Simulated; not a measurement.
## Single-point calculation, with input and output: MgHO

System: MgHO (slab, 3 atoms in the cell).
Method: DFT, PBE, dispersion d3bj, plane waves, norm-conserving potentials.

The run did not end well. Figures and captions count atoms from 1; the log counts them from 0 in places.

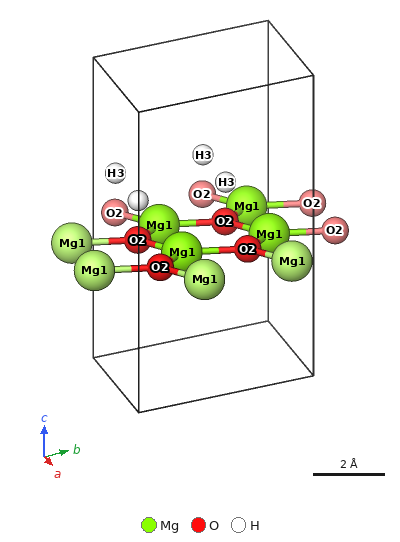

Figure 1. The structure as given in the input (ball-and-stick view of the 2 × 2 repeat of the cell, with the vacuum cut short, seen slightly off an axis; neighbours outside the cell are drawn fainter; atoms are numbered from 1 in the order of the input). An atom can appear more than once, as a periodic image.

Outcome

```csv
quantity,value
outcome,stopped at the time limit
hardware,"1 thread of Arm Neoverse V1, 24 GiB of memory available, shared host"
wall time,81 s
peak memory,0.9 GiB
```

What went wrong

Settings chosen away from the usual ones: hamiltonian.pseudopotentials set to {"kind": "nc", "accuracy": "standard"}; kpoints.mp_grid.shift set to [0.5, 0.5, 0.0]; scf.occupations.method set to fermi_dirac (from gaussian); scf.occupations.width set to 0.005 (from 0.05); basis.ecutwfc removed. The run was cut off by its time limit, so the output is incomplete. The program warns: the k-point mesh lowers the symmetry that the run can use.

Input
```yaml
crystal:
  lattice:
    - [3.2945171183, 0.0, 0.0]
    - [-1.6472585592, 2.8531355176, 0.0]
    - [0.0, 0.0, 15.5]
  atoms:
    - { symbol: Mg, position: [0.3333333333, 0.6666666666, 0.2580645161] }
    - { symbol: O, position: [0.6666666667, 0.3333333333, 0.2580645161] }
    - { symbol: H, position: [0.3333333333, 1.1666666666, 0.3723814358], spin: 1.0 }
kpoints:
  mp_grid: { grid: [9, 9, 1], shift: [0.5, 0.5, 0.0] }
hamiltonian:
  xc: pbe
  pseudopotentials: { kind: nc, accuracy: standard }
  dispersion: d3bj
scf:
  occupations: { method: fermi_dirac, width: 0.005 }
output:
  forces: true
  eigenvalues: true
magnetization:
  spin_polarized: true
efield:
  axis: 3
  dipole_correction: true
  ramp_width: 0.04
```

Command:
```bash
dft run input.yaml --threads 1 --pin off --max-ram 3072MiB --backend cpu --events-out ev --progress --plain --runs-dir out
```

What the program printed
```
Warning: crystal.symmetry: narrowed to the stabiliser of the k-point mesh — unitary ops 2 → 1; excluded 1 operation that carries a point of the 9×9×1 mesh (shift [0.5, 0.5, 0]) off the mesh (the run samples exactly the mesh kpoints.mp_grid names, as under crystal.symmetry.detect: false, and its converged state has the mesh's symmetry, not the crystal's; ε∞, the Born charges and the force constants of a linear response (`dielectric:` by the response, `phonons.method: dfpt`) are averaged over those of the crystal's operations that the state keeps within a tolerance, where `mesh_tensors`, `unaveraged_element` or `gamma_mean_max_change_ev_ang2` stands beside them; a row that `dielectric.field_direction` solves alone is averaged likewise, with nothing beside; a Γ-centred mesh of equal divisions is mapped onto itself by every operation and keeps the whole group, as does a half-shifted one under kpoints.further_shifts: images)
Engine: dft, aarch64-unknown-linux-gnu
Pseudopotentials: kind: nc
Pseudopotential: Mg, nc, valence charge 10, recommended cutoff 1142.878222 eV (normal), Mg.nc.paw (PseudoDojo's, or run here from an input of PseudoDojo's; its table is named by hamiltonian.pseudopotentials.accuracy)
Pseudopotential: O, nc, valence charge 6, recommended cutoff 1142.878222 eV (normal), O.nc.paw (PseudoDojo's, or run here from an input of PseudoDojo's; its table is named by hamiltonian.pseudopotentials.accuracy)
Pseudopotential: H, nc, valence charge 1, recommended cutoff 979.609905 eV (normal), H.nc.paw (PseudoDojo's, or run here from an input of PseudoDojo's; its table is named by hamiltonian.pseudopotentials.accuracy)
Functional definition: PBE
  parameter kappa = 0.804
  parameter beta = 0.06672455060314922
  exchange = pbe_x(kappa = kappa, mu = beta*pi^2/3)
  correlation = pbe_c(beta = beta)
Crystal: 3 atoms, lattice volume = 145.695 Å³
Basis set: ecut = 1142.878222 eV, 12727 PW (Γ), exchange–correlation on 80×80×360 points (8 copies of the dense FFT grid, shifted against one another)
Bands: 13, of which v1, the nominal top of the filled ones, is band 9 counted from 1 (8 counted from 0)
Symmetry: 1 space group operations
k-points: 41 of 81 (time reversal used)
Non-local potential: Mg, projectors of the file, l = 0: 2, l = 1: 2
Non-local potential: O, projectors of the file, l = 0: 2, l = 1: 2, l = 2: 1
Non-local potential: H, projectors of the file, l = 0: 2, l = 1: 1
Initial density: superposition of atomic densities (neutral atoms: chi_scale 0, normalization atom)
Starting moments: Σ|m| = 1 μB on 1 of 3 sites
Initial wavefunctions: pseudopotential atomic-orbital guess
Functional: x = pbe(κ = 0.804, μ = 0.2195149727645171), c = pbe(β = 0.06672455060314922)
SCF iter   1: F=—  HF=-2085.514500 eV  |F-HF|=—  |Δ(HF+E_count)|=         —  Δρ=4.14e-2 (↑4.14e-2 ↓3.69e-2)  dr2=1.08e1  dr2_m=1.66e-2  M=1.000 μB ∫|m|=1.000 μB  β_m=1.00  ethr=3.10e-3  p=0.000 e·Å  D=2.47e-8 V/Å  ΔV_dip=-0.00 eV  dr2_dipole=2.62e-4  V_vac-E_F(+/−)=7.33/7.33 eV  ⟨swp⟩=7.2  Hψ=7898  notcnv=0
efield: sawtooth ramp at fractional position 0.7952 (placed from the atoms, in the widest stretch of the axis that holds none; the zero of the levels goes with the place), width 0.0400; the density the first Hamiltonian is built on has a dipole p = 0.000 e·Å; the dipole correction subtracts the counter field D = 2.47e-8 V/Å, which shifts the + side's vacuum level by -0.00 eV against the − side's; the planar-averaged density in the ramp window peaks in size at 5.5e-8 e/Å³
preconditioner: auto → none  [insulator: Δε(μ)=1.233 eV  Ē_g=12.180 eV  σ=0.005 eV  W_gap=1.00  n_scr=8 (ndim 8)  ℏωp=8.1 eV  f_vac=0.651  D(μ)=0.00/eV (n_scr^D=0)  ε∞_Penn≈1.4]
SCF iter   2: F=—  HF=-2082.477988 eV  |F-HF|=—  |Δ(HF+E_count)|=    3.04e0  Δρ=1.14e-2 (↑9.98e-3 ↓1.14e-2)  dr2=4.74e-1  dr2_m=1.95e-2  M=1.000 μB ∫|m|=1.013 μB  β_m=0.30  ethr=3.10e-3  p=0.006 e·Å  D=7.66e-3 V/Å  ΔV_dip=-0.12 eV  dr2_dipole=1.35e-2  V_vac-E_F(+/−)=5.50/5.62 eV  ⟨swp⟩=3.7  Hψ=3177  notcnv=0  defer=41  κ⁻¹=1.0e0(r=1)
SCF iter   3: F=—  HF=-2082.437998 eV  |F-HF|=—  |Δ(HF+E_count)|=   4.00e-2  Δρ=9.34e-3 (↑6.86e-3 ↓9.34e-3)  dr2=1.80e-1  dr2_m=1.41e-2  M=1.000 μB ∫|m|=1.017 μB  β_m=0.30  ethr=2.79e-3  p=-0.041 e·Å  D=-5.06e-2 V/Å  ΔV_dip=0.78 eV  dr2_dipole=3.87e-3  V_vac-E_F(+/−)=5.46/4.67 eV  ⟨swp⟩=2.6  Hψ=1904  notcnv=0  defer=41  κ⁻¹=7.1e-3(r=2)
SCF iter   4: F=—  HF=-2082.440378 eV  |F-HF|=—  |Δ(HF+E_count)|=   2.38e-3  Δρ=2.93e-3 (↑2.76e-3 ↓2.93e-3)  dr2=1.42e-2  dr2_m=8.55e-3  M=1.000 μB ∫|m|=1.017 μB  β_m=0.30  ethr=1.06e-3  p=-0.100 e·Å  D=-1.25e-1 V/Å  ΔV_dip=1.93 eV  dr2_dipole=1.21e-3  V_vac-E_F(+/−)=5.52/3.59 eV  ⟨swp⟩=3.4  Hψ=2242  notcnv=0  defer=42  κ⁻¹=1.3e-4(r=3)
SCF iter   5: F=—  HF=-2082.450649 eV  |F-HF|=—  |Δ(HF+E_count)|=   1.03e-2  Δρ=3.76e-3 (↑1.82e-3 ↓3.76e-3)  dr2=1.44e-2  dr2_m=9.97e-3  M=1.000 μB ∫|m|=1.021 μB  β_m=0.30  ethr=8.34e-5  p=-0.075 e·Å  D=-9.34e-2 V/Å  ΔV_dip=1.45 eV  dr2_dipole=2.93e-3  V_vac-E_F(+/−)=5.33/3.88 eV  ⟨swp⟩=3.5  Hψ=2197  notcnv=0  defer=41  κ⁻¹=1.2e-4(r=4)
SCF iter   6: F=—  HF=-2082.453889 eV  |F-HF|=—  |Δ(HF+E_count)|=   3.24e-3  Δρ=2.50e-3 (↑1.67e-3 ↓2.50e-3)  dr2=5.37e-3  dr2_m=5.61e-3  M=1.000 μB ∫|m|=1.022 μB  β_m=0.30  ethr=8.34e-5  p=-0.087 e·Å  D=-1.08e-1 V/Å  ΔV_dip=1.67 eV  dr2_dipole=1.19e-3  V_vac-E_F(+/−)=5.43/3.76 eV  ⟨swp⟩=2.5  Hψ=1582  notcnv=0  defer=41  κ⁻¹=4.4e-6(r=5)
SCF iter   7: F=—  HF=-2082.455406 eV  |F-HF|=—  |Δ(HF+E_count)|=   1.52e-3  Δρ=1.43e-3 (↑1.43e-3 ↓1.33e-3)  dr2=1.38e-4  dr2_m=2.51e-3  M=1.000 μB ∫|m|=1.023 μB  β_m=1.00  ethr=3.16e-5  p=-0.104 e·Å  D=-1.29e-1 V/Å  ΔV_dip=2.00 eV  dr2_dipole=3.02e-5  V_vac-E_F(+/−)=5.60/3.60 eV  ⟨swp⟩=3.9  Hψ=1944  notcnv=0  defer=41  κ⁻¹=6.2e-7(r=6)
SCF iter   8: F=—  HF=-2082.458795 eV  |F-HF|=—  |Δ(HF+E_count)|=   3.39e-3  Δρ=9.60e-4 (↑3.12e-4 ↓9.60e-4)  dr2=1.70e-3  dr2_m=5.15e-4  M=1.000 μB ∫|m|=1.028 μB  β_m=0.30  ethr=8.14e-7  p=-0.099 e·Å  D=-1.23e-1 V/Å  ΔV_dip=1.91 eV  dr2_dipole=3.39e-4  V_vac-E_F(+/−)=5.58/3.68 eV  ⟨swp⟩=4.0  Hψ=2760  notcnv=0  defer=42  κ⁻¹=6.2e-7(r=7)
SCF iter   9: F=—  HF=-2082.458966 eV  |F-HF|=—  |Δ(HF+E_count)|=   1.71e-4  Δρ=8.18e-4 (↑2.16e-4 ↓8.18e-4)  dr2=1.62e-3  dr2_m=3.28e-4  M=1.000 μB ∫|m|=1.028 μB  β_m=1.20  ethr=8.14e-7  p=-0.100 e·Å  D=-1.24e-1 V/Å  ΔV_dip=1.92 eV  dr2_dipole=3.30e-4  V_vac-E_F(+/−)=5.60/3.67 eV  ⟨swp⟩=2.3  Hψ=1615  notcnv=0  defer=42
Mixer restart at iter 9: flushing history
spin-set hold released at iteration 9 (site moments contracting): the magnetisation degrees of freedom join the quasi-Newton model from the next iteration; the mixer history was flushed
SCF iter  10: F=—  HF=-2082.458708 eV  |F-HF|=—  |Δ(HF+E_count)|=   2.59e-4  Δρ=2.14e-4 (↑2.14e-4 ↓1.26e-4)  dr2=9.68e-5  dr2_m=5.24e-6  M=1.000 μB ∫|m|=1.030 μB  β_m=1.20  ethr=8.14e-7  p=-0.107 e·Å  D=-1.33e-1 V/Å  ΔV_dip=2.06 eV  dr2_dipole=8.57e-6  V_vac-E_F(+/−)=5.66/3.60 eV  ⟨swp⟩=4.4  Hψ=2644  notcnv=0  defer=41  κ⁻¹=1.0e0(r=1)
density mixer auto → broyden: gapped, with few screened modes (density of states about μ 0.37 of a free-electron gas's, 8 screened modes)
SCF iter  11: F=—  HF=-2082.458760 eV  |F-HF|=—  |Δ(HF+E_count)|=   5.29e-5  Δρ=1.06e-4 (↑1.06e-4 ↓9.66e-5)  dr2=2.85e-5  dr2_m=9.41e-7  M=1.000 μB ∫|m|=1.030 μB  β_m=1.20  ethr=5.70e-7  p=-0.108 e·Å  D=-1.34e-1 V/Å  ΔV_dip=2.08 eV  dr2_dipole=7.79e-7  V_vac-E_F(+/−)=5.67/3.59 eV  ⟨swp⟩=2.2  Hψ=1673  notcnv=0  defer=41  κ⁻¹=2.2e-2(r=2)
SCF iter  12: F=—  HF=-2082.458763 eV  |F-HF|=—  |Δ(HF+E_count)|=   2.22e-6  Δρ=6.08e-5 (↑4.66e-5 ↓6.08e-5)  dr2=9.13e-6  dr2_m=2.56e-7  M=1.000 μB ∫|m|=1.030 μB  β_m=1.20  ethr=1.68e-7  p=-0.108 e·Å  D=-1.34e-1 V/Å  ΔV_dip=2.07 eV  dr2_dipole=3.23e-7  V_vac-E_F(+/−)=5.66/3.59 eV  ⟨swp⟩=2.0  Hψ=1444  notcnv=0  defer=41  κ⁻¹=1.9e-3(r=3)
SCF iter  13: F=—  HF=-2082.458767 eV  |F-HF|=—  |Δ(HF+E_count)|=   4.02e-6  Δρ=1.67e-5 (↑1.32e-5 ↓1.67e-5)  dr2=7.29e-7  dr2_m=2.06e-8  M=1.000 μB ∫|m|=1.030 μB  β_m=1.20  ethr=5.37e-8  p=-0.108 e·Å  D=-1.34e-1 V/Å  ΔV_dip=2.08 eV  dr2_dipole=4.60e-8  V_vac-E_F(+/−)=5.67/3.59 eV  ⟨swp⟩=2.2  Hψ=1503  notcnv=0  defer=41  κ⁻¹=4.9e-4(r=4)
SCF iter  14: F=—  HF=-2082.458767 eV  |F-HF|=—  |Δ(HF+E_count)|=   5.26e-7  Δρ=7.37e-6 (↑6.50e-6 ↓7.37e-6)  dr2=1.60e-7  dr2_m=1.54e-9  M=1.000 μB ∫|m|=1.030 μB  β_m=1.20  ethr=4.29e-9  p=-0.108 e·Å  D=-1.34e-1 V/Å  ΔV_dip=2.07 eV  dr2_dipole=4.38e-9  V_vac-E_F(+/−)=5.67/3.59 eV  ⟨swp⟩=2.0  Hψ=1233  notcnv=0  defer=41  κ⁻¹=4.3e-5(r=5)
SCF iter  15: F=—  HF=-2082.458767 eV  |F-HF|=—  |Δ(HF+E_count)|=   1.33e-7  Δρ=2.24e-6 (↑1.44e-6 ↓2.24e-6)  dr2=1.25e-8  dr2_m=1.28e-9  M=1.000 μB ∫|m|=1.030 μB  β_m=1.20  ethr=5.88e-10  p=-0.108 e·Å  D=-1.34e-1 V/Å  ΔV_dip=2.07 eV  dr2_dipole=1.24e-9  V_vac-E_F(+/−)=5.66/3.59 eV  ⟨swp⟩=9.6  Hψ=5881  notcnv=0  κ⁻¹=4.2e-6(r=6)
```

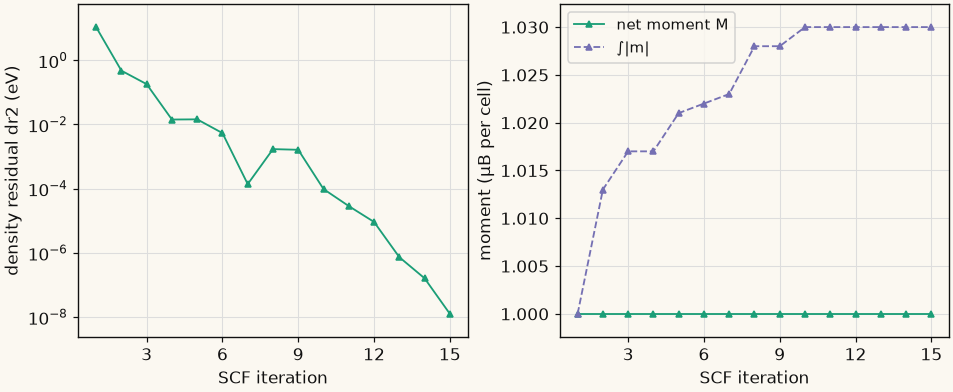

Figure 2. Convergence of the self-consistent field: density residual dr2 and magnetic moment against the SCF iteration. The run ended after 15 iterations. The net moment stays at 1.0 μB per cell.

```
Error: SIGTERM received: cancelled by the caller after 15 completed SCF iterations
```
